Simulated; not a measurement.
SbRh: single-point calculation

SbRh (Fm-3m, 2 atoms in the cell), computed with DFT, PBE, plane waves, PAW, Ueff = 6 eV on Rh d, no spin polarisation.

Figures and captions count atoms from 1; the log counts them from 0 in places.

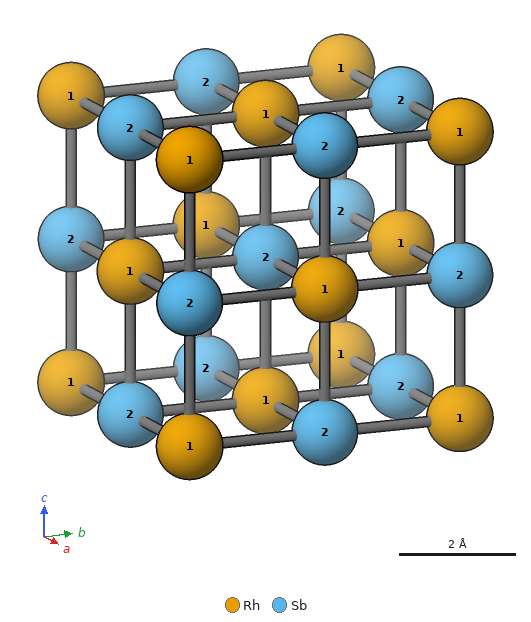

The structure (ball-and-stick view of the cell 4 times as large as that of the calculation, set on its symmetry axes, seen slightly off an axis; atoms are numbered from 1 in the order of the input). An atom can appear more than once, as a periodic image. Near neighbours in the periodic cell (some may lie outside the picture): Rh has 6 Sb at 2.56 Å; Sb has 6 Rh at 2.56 Å.

**Input file**
```yaml
crystal:
  lattice:
    - [0.0, 2.5582678773, 2.5582678773]
    - [2.5582678773, 0.0, 2.5582678773]
    - [2.5582678773, 2.5582678773, 0.0]
  atoms:
    - { symbol: Rh, position: [0.0, 0.0, 0.0] }
    - { symbol: Sb, position: [0.5, 0.5, 0.5] }
kpoints:
  mp_grid: { grid: [14, 14, 14] }
scf:
  occupations: { method: fermi_dirac, width: 0.05 }
  convergence: { dr2_threshold: 0.0001 }
hamiltonian:
  xc: pbe
  pseudopotentials: { kind: paw }
  hubbard: { sites: [{ species: Rh, l: d, u_eff: 6.0 }], double_counting: fll }
output:
  forces: true
  stress: true
  eigenvalues: true
  populations: true
  write_density: true
  write_potential: true
  elf: true
  volumetric_format: npy
basis:
  xc_grid: 4
```

Run on 1 thread of Arm Neoverse V1, 24 GiB of memory available, shared host.

Command:
```bash
dft run input.yaml --threads 1 --pin off --max-ram 2048MiB --backend cpu --events-out ev --progress --plain --runs-dir out
```

**What the program printed**
```
Warning: scf.convergence.dr2_threshold = 1e-4 eV is looser than this run's default, which is 1e-7 eV or tighter. The error in the forces grows as the threshold's square root, so leave the key out unless less accurate forces are enough
Warning: output.stress: scf.convergence.dr2_threshold = 1e-4 eV is looser than the 2e-10 eV advised for a printed stress (1e-10 eV for each atom of the cell: 2). What an SCF threshold leaves in a stress goes as its square root, and in the free energy as the threshold itself, and one threshold admits the most on a small cell: of the crystals measured, under no hybrid functional and no lock of the moments, on runs that ended without the residual-converged pass, on stresses that held no estimate of that error, the worst erred by over 100 MPa in a component at 1e-7 eV an atom and by under 5 at 1e-10. Set scf.convergence.dr2_threshold to 2e-10 eV or tighter. The threshold is an SCF's pass mark: one that does not reach it within its budget of iterations ends unconverged, or closes short of it on a stop that the run arms, and scf.convergence.dr2_threshold's page says what that costs each kind of run
Rh: projections on atomic orbitals take those of the free atom [Ar 3d10] 4s2 4p6 4d8 5s1, of charge +0.00 (hamiltonian.pseudopotentials.projection_atoms); the dataset's partial waves leave at most 8.9e-6 of an orbital's norm unspanned inside its sphere
Sb: projections on atomic orbitals take those of the free atom [Kr] 4d10 5s2 5p3, of charge +0.00 (hamiltonian.pseudopotentials.projection_atoms); the dataset's partial waves leave at most 3.6e-6 of an orbital's norm unspanned inside its sphere
Engine: dft, aarch64-unknown-linux-gnu
Pseudopotentials: kind: paw
Pseudopotential: Rh, paw, valence charge 17, recommended cutoff 420 eV (normal), Rh.paw
Pseudopotential: Sb, paw, valence charge 15, recommended cutoff 420 eV (normal), Sb.paw
Functional definition: PBE
  parameter kappa = 0.804
  parameter beta = 0.06672455060314922
  exchange = pbe_x(kappa = kappa, mu = beta*pi^2/3)
  correlation = pbe_c(beta = beta)
Crystal: 2 atoms, lattice volume = 33.486 Å³
Basis set: ecut = 420 eV, 645 PW (Γ), exchange–correlation on 100×100×100 points (64 copies of the dense FFT grid, shifted against one another)
Bands: 20, of which v1, the nominal top of the filled ones, is band 16 counted from 1 (15 counted from 0)
Symmetry: 48 space group operations
Space group: Fm-3m (ITA 225), of the structure as read, at distance tolerance 3.2e-5 Å
k-points: 104 of 2744
Non-local potential: Rh, projectors of the file, l = 0: 3, l = 1: 2, l = 2: 2, l = 3: 1
Non-local potential: Sb, projectors of the file, l = 0: 2, l = 1: 2, l = 2: 2, l = 3: 2
PAW form: soft (Blöchl's): semilocal exchange-correlation on the pseudo side does not see the compensation charge
PAW one-centre angular grid: Rh, 590 points (default); XC on 64 Gauss nodes
PAW one-centre angular grid: Sb, 590 points (default); XC on 64 Gauss nodes
Initial density: superposition of atomic densities (chi_scale 0.1, normalization cell, long waves kept (reshape's long-wave potential 0.00 eV rms))
Initial wavefunctions: pseudopotential atomic-orbital guess
Functional: x = pbe(κ = 0.804, μ = 0.2195149727645171), c = pbe(β = 0.06672455060314922)
iter 1 solved again at ethr=7.49e-4 eV; its pass at ethr=3.10e-3 eV (dr2=2.40e-1 eV) is discarded
SCF iter   1: F=—  HF=-12883.458155 eV  |F-HF|=—  |Δ(HF+E_count)|=         —  Δρ=4.40e-2  dr2=2.39e-1  ethr=7.49e-4  ⟨swp⟩=1.0  Hψ=12001  notcnv=0
preconditioner: auto → Kerker (q_TF=auto, 2.708 Å⁻¹)  [metal: Δε(μ)=0.023 eV  Ē_g=20.056 eV  σ=0.050 eV  W_gap=0.12  n_scr=14 (ndim 8)  ℏωp=31.4 eV  f_vac=0.000  D(μ)=1.28/eV (n_scr^D=14)]
SCF iter   2: F=—  HF=-12883.728336 eV  |F-HF|=—  |Δ(HF+E_count)|=   2.70e-1  Δρ=2.74e-2  dr2=1.08e-1  ethr=7.47e-4  ⟨swp⟩=2.3  Hψ=3011  notcnv=0
SCF iter   3: F=—  HF=-12883.845487 eV  |F-HF|=—  |Δ(HF+E_count)|=   1.17e-1  Δρ=9.19e-3  dr2=1.51e-2  ethr=3.37e-4  ⟨swp⟩=2.1  Hψ=3419  notcnv=0  defer=7
SCF iter   4: F=—  HF=-12883.846880 eV  |F-HF|=—  |Δ(HF+E_count)|=   1.39e-3  Δρ=3.53e-3  dr2=1.97e-3  ethr=4.72e-5  ⟨swp⟩=2.5  Hψ=3439  notcnv=0  defer=7
SCF iter   5: F=—  HF=-12883.847844 eV  |F-HF|=—  |Δ(HF+E_count)|=   9.63e-4  Δρ=5.02e-4  dr2=4.08e-5  ethr=6.16e-6  ⟨swp⟩=2.0  Hψ=3581  notcnv=0  defer=7
SCF iter   6: F=-12883.847873 eV  HF=-12883.847873 eV  |F-HF|=6.91e-8  |Δ(HF+E_count)|=   2.93e-5  Δρ=1.44e-4  dr2=6.12e-6  ethr=1.27e-7  ⟨swp⟩=11.6  Hψ=18357  notcnv=0
SCF 1 converged in 6 iterations: F = -12883.847873 eV  dr2 = 6.12e-6
  Residual-converged pass: ⟨swp⟩=1.0  Hψ=2498  notcnv=0  max |occ|·‖R‖ = 7.0e-9 eV (tolerance 1.0e-8 eV)  dr2=6.12e-6  dr2_onsite=1.21e-6  max |Δocc| = 2.7e-10
  greatest PAW one-centre occupation: 1.000 electrons in one spin orbital (limit 2), on the Rh atom at site 0 (counted from 0), in its partial waves of l = 0
```

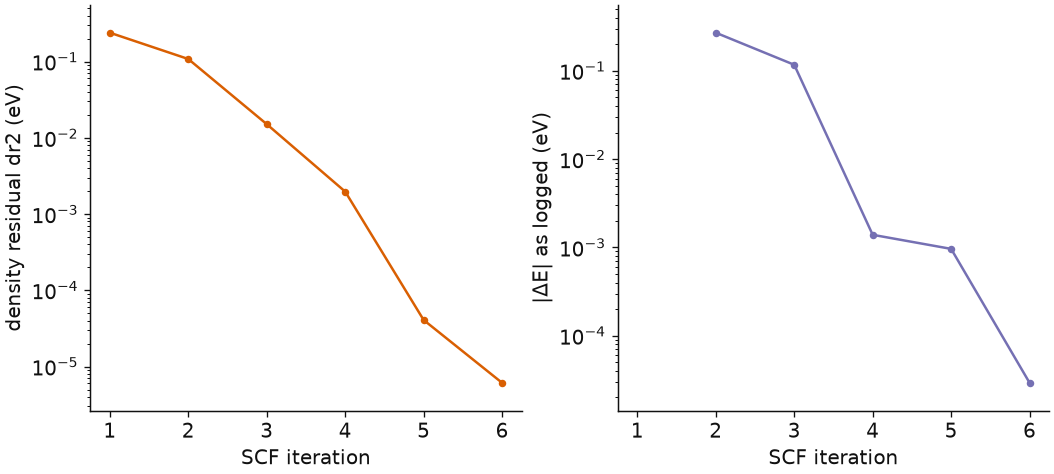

Convergence of the self-consistent field: density residual dr2 and size of the energy change against the SCF iteration. The residual falls at every step.

```
SCF converged after 6 iterations
Free energy (F): -12883.847873 eV
Harris-Foulkes:  -12883.847873 eV  (|F-HF|=6.91e-8)
Internal energy: -12883.837772 eV  (E = F + TS)
E sigma→0 (E₀):  -12883.842822 eV
Entropy (-TS):   -0.010101 eV (-5.051 meV/atom)
Fermi energy:    18.893942 eV
--- Per-component energies (eV) ---
  E_band       = -186.004509
  E_kinetic    = 797.260559
  E_local      = -3025.595316  (includes V_loc(G=0)·N_el)
  E_nonlocal   = 727.053450
  E_hartree    = 1246.888064
  E_xc         = -364.605129
  E_vxc        = -380.741243  (∫ρ·V_xc dr)
  E_hubbard    = 2.921532  (on-site DFT+U / exact-exchange correction)
  E_vhub       = -20.463731  (the Hubbard potential's part of the band-sum identity)
  E_paw        = -8169.551342  (= ΣΔE_a)
  E_vpaw       = -777.191069  (= ΣTr[D̂ρ^β])
  E_aug_tail   = 0.000893  (compensation charges beyond the density's cutoff)
  E_ewald      = -4098.210483
  E_smearing   = -0.010101  (= −TS)
  E_closure    = 0.000000  (closes the sum)
  Σ components = -12883.847873   (vs F -12883.847873, Δ=0.00e0)
--- Forces (eV/Å), atoms counted from 1 ---
  atom   1  Rh    -0.00000000     0.00000000     0.00000000
  atom   2  Sb     0.00000000     0.00000000     0.00000000
  max |Σ_I F_I| component: 6.90e-29 eV/Å
--- Stress (GPa, compression-positive) ---
       31.070806      -0.000000       0.000000
        0.000000      31.070806       0.000000
        0.000000      -0.000000      31.070806
  P = ⅓ Tr σ = 31.0708 GPa (310.708 kbar)
--- Band table (eV; the first three rows and the last of 104) ---
  k-point 0: bands = ["-58.1406", "-26.1953", "-26.1953", "-26.1953", "-10.5865", "-10.5865", "-10.5314", "-10.5314", "-10.5314", "5.8262", "13.9495", "13.9495", "13.9495", "15.5009", "15.5009", "21.2912", "21.2912", "21.2912", "26.8041", "28.5371"]
  k-point 1: bands = ["-58.1405", "-26.1973", "-26.1959", "-26.1959", "-10.5837", "-10.5837", "-10.5304", "-10.5295", "-10.5295", "5.9195", "13.8782", "13.9700", "13.9700", "15.3926", "15.3926", "20.8870", "21.4945", "21.4945", "26.8452", "28.8913"]
  k-point 2: bands = ["-58.1402", "-26.2029", "-26.1976", "-26.1976", "-10.5761", "-10.5761", "-10.5275", "-10.5243", "-10.5243", "6.1961", "13.6641", "14.0041", "14.0041", "15.1515", "15.1515", "19.9499", "22.0341", "22.0341", "26.7995", "29.1861"]
  k-point 103: bands = ["-58.1380", "-26.2212", "-26.2169", "-26.2149", "-10.5726", "-10.5383", "-10.5191", "-10.5005", "-10.4725", "8.6608", "12.8791", "13.0356", "13.9112", "15.5165", "16.8168", "17.2941", "18.3854", "18.8317", "27.8529", "28.7516"]
Occupation matrices written to [file]
--- Löwdin populations: 2 sites ---
  site symbol       q [e]
     0     Rh     17.3122
     1     Sb     14.5678
  spilling = 0.003750 (of n_electrons = 32.000000)
```

**File populations.tsv**
```
# site	symbol	l	j	q
# orbitals = lowdin
# n_electrons = 32.000000
# spilling = 0.003750
# projection_atom_Rh: [Ar 3d10] 4s2 4p6 4d8 5s1
# projection_atom_Sb: [Kr] 4d10 5s2 5p3
0	Rh	0_4S	-	1.983489
0	Rh	0_5S	-	0.545916
0	Rh	1_4P	-	5.980495
0	Rh	2_4D	-	8.802295
1	Sb	0_5S	-	1.529467
1	Sb	1_5P	-	3.044376
1	Sb	2_4D	-	9.993950
```

**File rho_z.tsv**
```
# z_ang	rho[e/angstrom^3]
# format = dft-planar-average/11
# lattice	0.000000000	2.558267877	2.558267877
# lattice	2.558267877	0.000000000	2.558267877
# lattice	2.558267877	2.558267877	0.000000000
# sites	2
# site	45	0.000000000	0.000000000	0.000000000
# site	51	2.558267877	2.558267877	2.558267877
0.000000	1.507865e0
0.144717	1.444167e0
0.289435	1.280920e0
0.434152	1.071250e0
0.578870	8.583972e-1
0.723587	6.762835e-1
0.868305	5.541320e-1
1.013022	5.158230e-1
1.157740	5.745476e-1
1.302457	7.280167e-1
1.447175	9.536917e-1
1.591892	1.190184e0
1.736610	1.343815e0
1.881327	1.343815e0
2.026045	1.190184e0
2.170762	9.536917e-1
2.315480	7.280167e-1
2.460197	5.745476e-1
2.604915	5.158230e-1
2.749632	5.541320e-1
2.894350	6.762835e-1
3.039067	8.583972e-1
3.183785	1.071250e0
3.328502	1.280920e0
3.473220	1.444167e0
```

**File v_z.tsv**
```
# z_ang	v_es[eV]	v_tot[eV]
# format = dft-planar-average/11
# xc	pbe
# density_cutoff_ev	1680
# datasets	Rh=:simpson_from_first_knot:soft	Sb=:simpson_from_first_knot:soft
# lattice	0.000000000	2.558267877	2.558267877
# lattice	2.558267877	0.000000000	2.558267877
# lattice	2.558267877	2.558267877	0.000000000
# sites	2
# site	45	0.000000000	0.000000000	0.000000000
# site	51	2.558267877	2.558267877	2.558267877
0.000000	5.235713e0	-8.184331e0
0.144717	5.493446e0	-7.854662e0
0.289435	6.247788e0	-6.896990e0
0.434152	7.380104e0	-5.471476e0
0.578870	8.654398e0	-3.873507e0
0.723587	9.836511e0	-2.389224e0
0.868305	1.075520e1	-1.239056e0
1.013022	1.128414e1	-6.032035e-1
1.157740	1.138078e1	-5.452205e-1
1.302457	1.117238e1	-8.989528e-1
1.447175	1.090512e1	-1.347898e0
1.591892	1.070688e1	-1.699042e0
1.736610	1.060300e1	-1.886246e0
1.881327	1.060300e1	-1.886246e0
2.026045	1.070688e1	-1.699042e0
2.170762	1.090512e1	-1.347898e0
2.315480	1.117238e1	-8.989528e-1
2.460197	1.138078e1	-5.452205e-1
2.604915	1.128414e1	-6.032035e-1
2.749632	1.075520e1	-1.239056e0
2.894350	9.836511e0	-2.389224e0
3.039067	8.654398e0	-3.873507e0
3.183785	7.380104e0	-5.471476e0
3.328502	6.247788e0	-6.896990e0
3.473220	5.493446e0	-7.854662e0
```

**Results in brief**

- outcome: converged
- space group (tolerance 0.01 Å): Fm-3m (225)
- electrons treated: 32
- free energy: −12883.8479 eV
- Fermi energy: 18.894 eV
- pressure: 31.07 GPa
- largest force (length of the vector): under 0.001 eV/Å
- wall time: 7.7 s
- peak memory: 0.42 GiB

**Notes**

Settings chosen away from the usual ones: basis.xc_grid = 4, hamiltonian.hubbard = {"sites": [{"species": "Rh", "l": "d", "u_eff": 6.0}], "double_counting": "fll"}, scf.convergence.dr2_threshold = 0.0001. These settings are looser than, or depart from, a standard set-up, so the numbers are not reference values for this system. Warnings of the run: the SCF threshold is loose for the printed forces; the SCF threshold is looser than advised for the printed stress.
